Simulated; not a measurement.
## Single-point calculation, with input and output: SiB3

- system: SiB3 (Cc, 8 atoms in the cell)
- method: DFT PBE, scalar-relativistic, plane waves, PAW, no spin polarisation

The structure was made by swapping elements on the sites of another compound; it need not be a known phase. It belongs to a series of runs on one base structure; here: the structure that the rattled Na3As type (P6_3/mmc, No. 194) fell into. Figures and captions count atoms from 1; the log counts them from 0 in places.

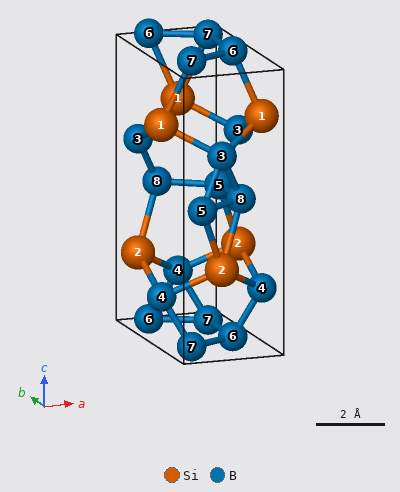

Fig. 1: The structure as given in the input (ball-and-stick view of the cell 2 times as large as that of the calculation, set on its symmetry axes, seen slightly off an axis; atoms are numbered from 1 in the order of the input).

## The input
```yaml
crystal:
  lattice:
    - [1.6044170344, -2.650193237, 0.0]
    - [1.6044170344, 2.650193237, 0.0]
    - [-0.1612447623, 0.0, 8.7767937702]
  atoms:
    - { symbol: Si, position: [0.670678112, 0.3255056972, 0.7871072626] }
    - { symbol: Si, position: [0.3255056972, 0.670678112, 0.2871072626] }
    - { symbol: B, position: [0.3261123098, 0.6740392996, 0.6850957597] }
    - { symbol: B, position: [0.6740392996, 0.3261123098, 0.1850957597] }
    - { symbol: B, position: [0.1548861295, 0.3598729406, 0.511643966] }
    - { symbol: B, position: [0.3598729406, 0.1548861295, 0.011643966] }
    - { symbol: B, position: [0.9998953684, 0.4888052203, 0.0161115861] }
    - { symbol: B, position: [0.4888052203, 0.9998953684, 0.5161115861] }
basis:
  ecutwfc: 420
kpoints:
  mp_grid: { grid: [6, 6, 2] }
hamiltonian:
  xc: pbe
scf:
  occupations: { method: gaussian, width: 0.1 }
  lower_state_search: "off"
output:
  forces: true
  stress: true
  eigenvalues: true
```

Command:
```bash
dft run input.yaml --threads 1 --pin off --max-ram 2560MiB --backend cpu --events-out ev --progress --plain --runs-dir out
```

## The program's output
```
Engine: dft, aarch64-unknown-linux-gnu
Pseudopotentials: kind: paw
Pseudopotential: Si, paw, valence charge 4, recommended cutoff 420 eV (normal), Si.paw
Pseudopotential: B, paw, valence charge 3, recommended cutoff 420 eV (normal), B.paw
Functional definition: PBE
  parameter kappa = 0.804
  parameter beta = 0.06672455060314922
  exchange = pbe_x(kappa = kappa, mu = beta*pi^2/3)
  correlation = pbe_c(beta = beta)
Crystal: 8 atoms, lattice volume = 74.638 Å³
Basis set: ecut = 420 eV, 1457 PW (Γ), exchange–correlation on 48×48×120 points (8 copies of the dense FFT grid, shifted against one another)
Bands: 21, of which v1, the nominal top of the filled ones, is band 13 counted from 1 (12 counted from 0)
Symmetry: 2 space group operations
Space group: Cc (ITA 9), of the structure as read, at distance tolerance 4.2e-5 Å
k-points: 26 of 72 (time reversal used)
Non-local potential: Si, projectors of the file, l = 0: 2, l = 1: 2, l = 2: 2
Non-local potential: B, projectors of the file, l = 0: 2, l = 1: 2, l = 2: 1
PAW form: soft (Blöchl's): semilocal exchange-correlation on the pseudo side does not see the compensation charge
PAW one-centre angular grid: Si, 110 points (default); XC on 64 Gauss nodes
PAW one-centre angular grid: B, 110 points (default); XC on 64 Gauss nodes
Initial density: superposition of atomic densities (neutral atoms: chi_scale 0, normalization atom), corrected by the library's trained network
Initial wavefunctions: pseudopotential atomic-orbital guess
Functional: x = pbe(κ = 0.804, μ = 0.2195149727645171), c = pbe(β = 0.06672455060314922)
SCF iter   1: F=—  HF=-2204.541589 eV  |F-HF|=—  |Δ(HF+E_count)|=         —  Δρ=7.18e-3  dr2=3.48e-2  ethr=1.77e-3  ⟨swp⟩=5.8  Hψ=3116  notcnv=0  defer=23
preconditioner: auto → none  [metal: Δε(μ)=0.062 eV  Ē_g=10.150 eV  σ=0.100 eV  W_gap=0.31  n_scr=6 (ndim 8)  ℏωp=21.9 eV  f_vac=0.000  D(μ)=1.58/eV (n_scr^D=4)  sad-step TF]
SCF iter   2: F=—  HF=-2204.536180 eV  |F-HF|=—  |Δ(HF+E_count)|=   5.41e-3  Δρ=4.14e-3  dr2=1.16e-2  ethr=1.34e-4  ⟨swp⟩=1.0  Hψ=754  notcnv=0  defer=28
SCF iter   3: F=—  HF=-2204.533669 eV  |F-HF|=—  |Δ(HF+E_count)|=   2.51e-3  Δρ=4.14e-4  dr2=1.94e-4  ethr=4.46e-5  ⟨swp⟩=2.4  Hψ=800  notcnv=0  defer=28
SCF iter   4: F=—  HF=-2204.533625 eV  |F-HF|=—  |Δ(HF+E_count)|=   4.39e-5  Δρ=1.13e-4  dr2=8.18e-6  ethr=7.48e-7  ⟨swp⟩=2.3  Hψ=775  notcnv=0  defer=28
SCF iter   5: F=—  HF=-2204.533577 eV  |F-HF|=—  |Δ(HF+E_count)|=   4.82e-5  Δρ=4.14e-5  dr2=3.71e-6  ethr=3.15e-8  ⟨swp⟩=2.1  Hψ=755  notcnv=0  defer=28
SCF iter   6: F=—  HF=-2204.533576 eV  |F-HF|=—  |Δ(HF+E_count)|=   8.85e-7  Δρ=1.07e-5  dr2=1.29e-7  ethr=1.43e-8  ⟨swp⟩=2.0  Hψ=698  notcnv=0  defer=28
SCF iter   7: F=-2204.533576 eV  HF=-2204.533576 eV  |F-HF|=1.18e-9  |Δ(HF+E_count)|=   1.67e-8  Δρ=2.01e-6  dr2=3.37e-9  ethr=3.85e-10  ⟨swp⟩=9.4  Hψ=2507  notcnv=0
SCF 1 converged in 7 iterations: F = -2204.533576 eV  dr2 = 3.37e-9
  greatest PAW one-centre occupation: 0.638 electrons in one spin orbital (limit 2), on the Si atom at site 1 (counted from 0), in its partial waves of l = 0
SCF converged after 7 iterations
Free energy (F): -2204.533576 eV
Harris-Foulkes:  -2204.533576 eV  (|F-HF|=1.18e-9)
Internal energy: -2204.524019 eV  (E = F + TS)
E sigma→0 (E₀):  -2204.528798 eV
Entropy (-TS):   -0.009556 eV (-1.195 meV/atom)
Fermi energy:    8.784828 eV
--- Per-component energies (eV) ---
  E_band       = 84.695845
  E_kinetic    = 372.636550
  E_local      = -155.192235  (includes V_loc(G=0)·N_el)
  E_nonlocal   = 121.890005
  E_hartree    = 44.597025
  E_xc         = -303.654386
  E_vxc        = -323.096682  (∫ρ·V_xc dr)
  E_paw        = -1496.882368  (= ΣΔE_a)
  E_vpaw       = -20.735973  (= ΣTr[D̂ρ^β])
  E_aug_tail   = -0.000004  (compensation charges beyond the density's cutoff)
  E_ewald      = -787.918608
  E_smearing   = -0.009556  (= −TS)
  E_closure    = 0.000000  (closes the sum)
  Σ components = -2204.533576   (vs F -2204.533576, Δ=0.00e0)
--- Forces (eV/Å), atoms counted from 1 ---
  atom   1  Si    -0.00094581    -0.08397942     0.01860961
  atom   2  Si    -0.00094581     0.08397942     0.01860961
  atom   3  B     -0.01836471     0.05088598    -0.10799547
  atom   4  B     -0.01836471    -0.05088598    -0.10799547
  atom   5  B      0.00443363     0.03414170     0.05346076
  atom   6  B      0.00443363    -0.03414170     0.05346076
  atom   7  B      0.01487928    -0.01254945     0.03592759
  atom   8  B      0.01487928     0.01254945     0.03592759
  max |Σ_I F_I| component: 4.98e-6 eV/Å
--- Stress (GPa, compression-positive) ---
        1.432611      -0.000000      -0.553936
       -0.000000       0.448798      -0.000000
       -0.553937      -0.000000      -2.229128
  P = ⅓ Tr σ = -0.1159 GPa (-1.159 kbar)
--- Band table (eV; the first three rows and the last of 26) ---
  k-point 0: bands = ["-5.4037", "-4.1215", "-3.3365", "0.8857", "1.2620", "6.5129", "7.6269", "7.8237", "8.6742", "8.7229", "9.6015", "9.8977", "10.3944", "10.5033", "11.7295", "13.3069", "13.5148", "14.1889", "15.0761", "15.9857", "16.3096"]
  k-point 1: bands = ["-5.0073", "-5.0073", "-1.6616", "-1.6616", "4.3354", "4.3354", "7.6397", "7.6397", "8.6967", "8.6967", "9.7438", "9.7438", "10.4548", "10.4548", "13.3293", "13.3293", "14.2836", "14.2836", "14.7150", "14.7150", "16.2367"]
  k-point 2: bands = ["-4.9529", "-3.6891", "-2.8779", "1.2749", "1.6921", "5.1518", "5.8770", "6.8785", "7.5313", "8.0028", "8.2968", "8.9892", "9.6148", "10.7142", "12.0591", "12.7300", "13.7814", "14.1833", "14.9480", "15.3535", "16.0962"]
  k-point 25: bands = ["-1.6109", "-1.6109", "0.2741", "0.2741", "2.0327", "2.0327", "3.6216", "3.6216", "5.8888", "5.8888", "6.5694", "6.5694", "7.2230", "7.2230", "10.9516", "10.9516", "12.8824", "12.8824", "13.0996", "13.0996", "16.9503"]
```

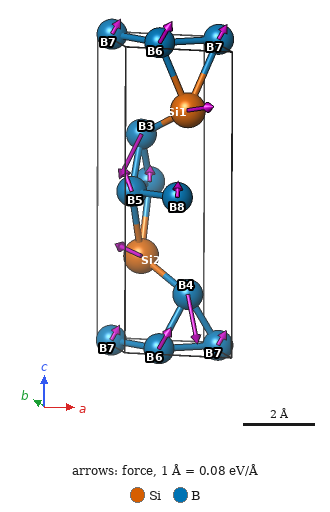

Fig. 2: Forces on the atoms as pink arrows (ball-and-stick view of the cell of the calculation, seen slightly off an axis; atoms are numbered from 1 in the order of the input). The largest act on B3, B4 (0.12 eV/Å); Si1, Si2 (0.09 eV/Å); B5, B6 (0.06 eV/Å); B7, B8 (0.04 eV/Å). The geometry is not a stationary point of this energy.

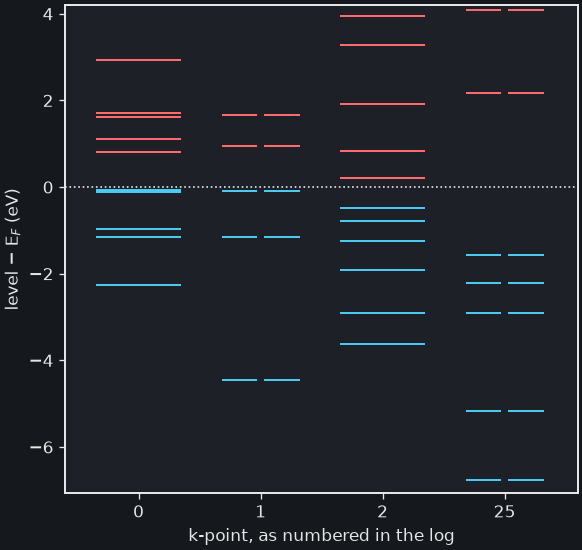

Fig. 3: Kohn–Sham levels near the Fermi level (dotted) at the few k-points that the log prints; levels within 0.02 eV of each other stand side by side. The system is metallic on the full mesh.

## Results in brief

| quantity | value |
| --- | --- |
| outcome | converged |
| space group (tolerance 0.01 Å) | Cc (9) |
| electrons treated | 26 |
| free energy | −2204.5336 eV |
| Fermi energy | 8.785 eV |
| gap on the k-point mesh | none (metallic) |
| pressure | −0.12 GPa |
| largest force (length of the vector) | 0.121 eV/Å |
| hardware | 1 thread of Arm Neoverse V1, 24 GiB of memory available, shared host |
| wall time | 3.8 s |
| peak memory | 0.29 GiB |
